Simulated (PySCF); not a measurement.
# RPA/STO-3G run of CHBrF− (SMILES F[CH-]Br)

Aim: the vertical singlet–triplet gap of CHBrF− at RPA/STO-3G, from 2 runs. Input form: a Python script.

The results are computed with PySCF 2.14.0.

## Step 1: Starting point

CHBrF−: 4 atoms, total charge -1, spin state singlet. As SMILES, `F[CH-]Br`. Geometry: relaxed at GFN2-xTB.

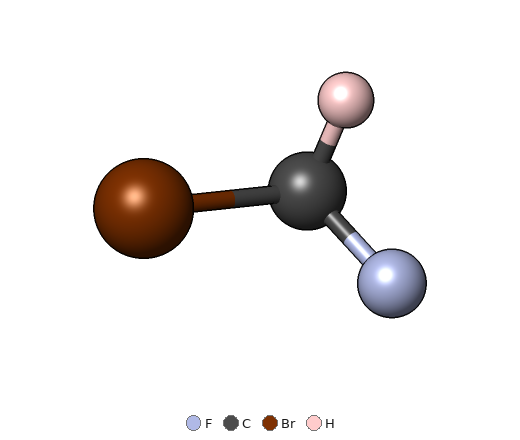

Viewed from a chosen angle; fluorine light blue, carbon dark grey, bromine brown, hydrogen pink.

## Step 2: A single-point energy at RPA/STO-3G

The input, job.py:

```python
# F[CH-]Br
from pyscf import gto
from pyscf.gw.rpa import RPA

molecule = gto.M(
    atom=[
    ('F', (-0.295210, -1.007570, 0.862400)),
    ('C', (0.332130, -0.350030, -0.242080)),
    ('Br', (-1.077140, 1.006110, -0.900600)),
    ('H', (1.040210, 0.351480, 0.280280)),
],
    basis='sto-3g',
    charge=-1,
    max_memory=1860,
    verbose=3,
)

mf = molecule.RHF()
mf.conv_tol = 1e-10
mf.kernel()
if not mf.converged:
    mf = mf.newton().run(mf.mo_coeff, mf.mo_occ)

rpa = RPA(mf, frozen=11)
rpa.kernel()
e_exx = mf.e_tot
energy = e_exx + rpa.e_corr
print('E = %.10f Eh' % energy)
```

Command:

```bash
$ OMP_NUM_THREADS=1 python job.py
```

Standard output:

```text
converged SCF energy = -2680.48193189729
E(RPA) = -2681.71747560722  E_corr = -0.0818518287769108  E_hf = -2681.63562377844
E = -2680.5637837261 Eh
```

It took 0.99 s on 1 thread of Arm Neoverse V1, shared host; peak memory 0.12 GiB.

## Step 3: The triplet

The input, calc.py:

```python
from pyscf import gto
from pyscf.gw.urpa import URPA

mol = gto.Mole()
mol.atom = '''
F     -0.557866    -1.904031     1.629700
C      0.627635    -0.661461    -0.457465
Br    -2.035500     1.901272    -1.701887
H      1.965712     0.664201     0.529652
'''
mol.charge = -1
mol.unit = 'bohr'
mol.max_memory = 1860
mol.spin = 2
mol.basis = 'sto-3g'
mol.verbose = 4
mol.build()

mf = mol.UHF()
mf.conv_tol = 1e-10
mf.kernel()
if not mf.converged:
    mf = mf.newton().run(mf.mo_coeff, mf.mo_occ)

rpa = URPA(mf, frozen=11)
rpa.kernel()
e_exx = mf.e_tot
e_final = e_exx + rpa.e_corr
print('E = %.10f Eh' % e_final)
```

Command:

```bash
$ OMP_NUM_THREADS=1 python calc.py
```

Standard output:

```text
PySCF version 2.14.0

[INPUT] num. atoms = 4
[INPUT] num. electrons = 52
[INPUT] charge = -1
[INPUT] spin (= nelec alpha-beta = 2S) = 2
[INPUT] symmetry False subgroup None
[INPUT] Mole.unit = bohr
[INPUT] Symbol           X                Y                Z      unit          X                Y                Z       unit  Magmom
[INPUT]  1 F     -0.295209973947  -1.007569814085   0.862400100636 AA   -0.557866000000  -1.904031000000   1.629700000000 Bohr   0.0
[INPUT]  2 C      0.332130138776  -0.350030087112  -0.242080052794 AA    0.627635000000  -0.661461000000  -0.457465000000 Bohr   0.0
[INPUT]  3 Br    -1.077140212828   1.006109814160  -0.900599815961 AA   -2.035500000000   1.901272000000  -1.701887000000 Bohr   0.0
[INPUT]  4 H      1.040209993632   0.351480032670   0.280279768118 AA    1.965712000000   0.664201000000   0.529652000000 Bohr   0.0

nuclear repulsion = 146.197530873639
number of shells = 15
number of NR pGTOs = 87
number of NR cGTOs = 29
basis = sto-3g
ecp = {}

[... 20 lines left out ...]
WARN: HOMO 0.0449615518708401 >= LUMO -0.245426263722707
[... 54 lines left out ...]
converged SCF energy = -2680.35541382993  <S^2> = 2.0137044  2S+1 = 3.0091224
[... 1 line left out ...]
******** <class 'pyscf.gw.urpa.URPA'> ********
nocc = (np.int64(16), np.int64(14)), nmo = (18, 18)
frozen orbitals 11
mem_avail = 1733.64  mem_blk = 0.01  auxlen = 237

******** <class 'pyscf.df.df.DF'> ********
auxbasis = auxmol.basis = {'F': 'def2-svp-ri', 'C': 'def2-svp-ri', 'Br': 'def2-svp-ri', 'H': 'def2-svp-ri'}
Lowest orbital energy difference: ( 6.1786e-01,  5.0856e-01)
E(URPA) = -2681.57457836818  E_corr = -0.0674437619650422  E_hf = -2681.50713460621
E = -2680.4228575919 Eh
```

Wall time 1.1 s (1 thread of Arm Neoverse V1, shared host); peak memory 0.12 GiB.

## Step 4: What came out

At RPA/STO-3G, 11 core orbitals frozen:

| quantity | value |
| --- | --- |
| singlet: total energy | -2680.56378 Eh |
| singlet: HOMO energy (Hartree–Fock orbitals) | 1.80 eV |
| singlet: LUMO energy (Hartree–Fock orbitals) | 18.23 eV |
| singlet: HOMO–LUMO gap (Hartree–Fock orbitals) | 16.43 eV |
| singlet: RPA correlation energy (valence) | -81.9 mEh |
| triplet: total energy | -2680.42286 Eh |
| triplet: HOMO energy (Hartree–Fock orbitals) (highest over α and β) | 5.97 eV |
| triplet: LUMO energy (Hartree–Fock orbitals) (lowest over α and β) | 14.84 eV |
| triplet: RPA correlation energy (valence) | -67.4 mEh |
| triplet: ⟨S²⟩ | 2.014 |
| vertical energy of the triplet above the singlet | 3.835 eV |

**Reading.** The triplet holds its last electron at positive energy: it is probably unbound, and the gap below is then set by the finite basis. At this shape the triplet lies 3.83 eV (370 kJ/mol) above the singlet. For an anion a state so high probably lies above electron detachment. The HOMO of this anion lies above zero, so its frontier levels hang on the basis. The HOMO (singlet) lies at positive energy, 1.80 eV: the electron is unbound at this level or held by a compact basis; values depend on the basis. The HOMO (triplet) lies at positive energy, 5.97 eV: the electron is unbound at this level or held by a compact basis; values depend on the basis.
